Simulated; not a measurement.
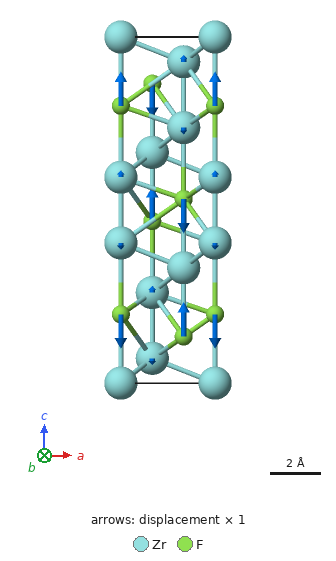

This is a relaxation of crystalline Zr$_{3}$F$_{2}$ (a generated structure, set up in R-3m) (coarse preliminary run). The starting structure is drawn; blue arrows show the displacements (the part carried along by the change of the cell is left out), at their true length.

The picture is a ball-and-stick view of the conventional cell (3 times the calculation's cell), seen along the b axis. Lengths and directions refer to the drawn axes.

The calculation used DFT PBE, scalar-relativistic, plane waves, PAW. Set-up: plane-wave cutoff 420 eV; k-point mesh 6 × 6 × 6; occupations gaussian; smearing width 0.1 eV; no spin polarisation; cell and atoms relaxed; force threshold 0.04 eV/Å; at most 70 steps.

> Atoms of which element are displaced furthest, and by how much?

Fluorine: up to 1.40 Å, against 0.28 Å for zirconium.

> Describe the change and its energy.

After 14 accepted moves (17 points after the start) the energy has fallen by 563 meV per atom. Largest force component: 1.1 eV/Å at the start, 0.04 eV/Å at the end. Pressure: 9.01 GPa at the start and 0.19 GPa at the end. At 3 points the geometry stayed and the basis and grid were re-selected for the new cell (energy shift of 30.4 meV per atom at most each time). The largest moves relative to the cell, 1.40 Å, are those of F atoms. By element the largest moves are F 1.40 Å, Zr 0.28 Å. The volume changes by +36.2 %, with a = b 4.429 → 4.624 Å (+4.4 %), c 14.094 → 17.611 Å (+25.0 %). Some distances before and after: F–Zr 2.908 → 4.758 Å, Zr–Zr 2.678 → 3.901 Å, F–Zr 2.707 → 3.861 Å, F–Zr 2.800 → 2.096 Å. Near contacts open, among them: F–Zr (2.71 → 3.86 Å). The space group stays R-3m (No. 166).

Time and hardware: a run of the PBE cell relaxation behind this (5 atoms in its input) needed 2.6 min on one thread of Intel Xeon Platinum 8259CL (Skylake/Cascade Lake), with a peak memory of 0.53 GiB. Launch command: `dft run input.yaml --threads 1 --pin off --max-ram 2560MiB --backend cpu --events-out ev --progress --plain --runs-dir out`. The host was shared with other jobs. The program was a development build.
